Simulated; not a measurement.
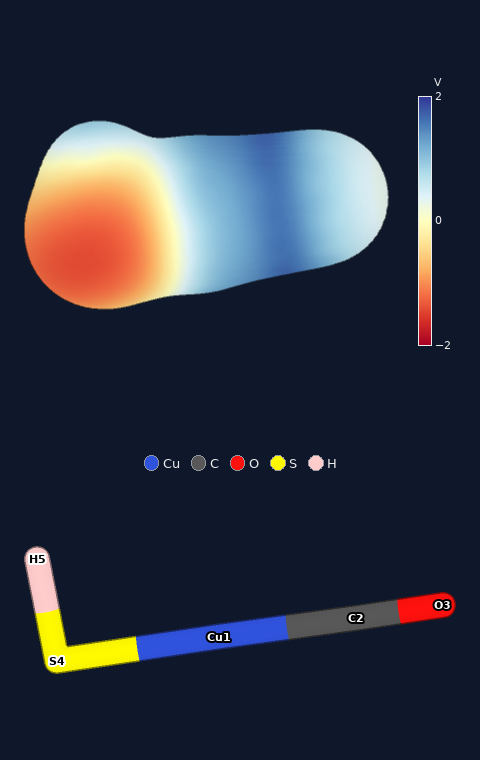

*CHCuOS (Cu(CO)(SH)). The electrostatic potential painted on the density surface at 0.002 e/bohr³, seen at a tilt; red is negative and blue positive. The bare structure is drawn below in the same view.*

Geometry: r2SCAN-D4/def2-SVP.

All numbers below come from an electronic-structure code, RKS PBE0-D4/def2-TZVP.

```yaml
atoms:
  - { symbol: Cu, position_ang: [0.2437, 0.0987, -0.0773] }
  - { symbol: C, position_ang: [0.2301, 0.1045, 1.7106] }
  - { symbol: O, position_ang: [0.2075, 0.1026, 2.8512] }
  - { symbol: S, position_ang: [0.2856, 0.1034, -2.2063] }
  - { symbol: H, position_ang: [-0.9670, -0.4091, -2.2781] }
```

Q: Where is the surface potential most negative and most positive?

A: The most negative region (about −1.4 V, or −32 kcal/mol for a unit charge) lies over S4, the most positive (about +1.7 V, or +39 kcal/mol for a unit charge) over Cu1 and C2.

The PBE0-D4/def2-TZVP single point behind this (5 atoms in its input) needed 1.4 s (wall time) on 4 threads of Arm Neoverse V2. The host was shared, so the time is rough. The program was a development build.
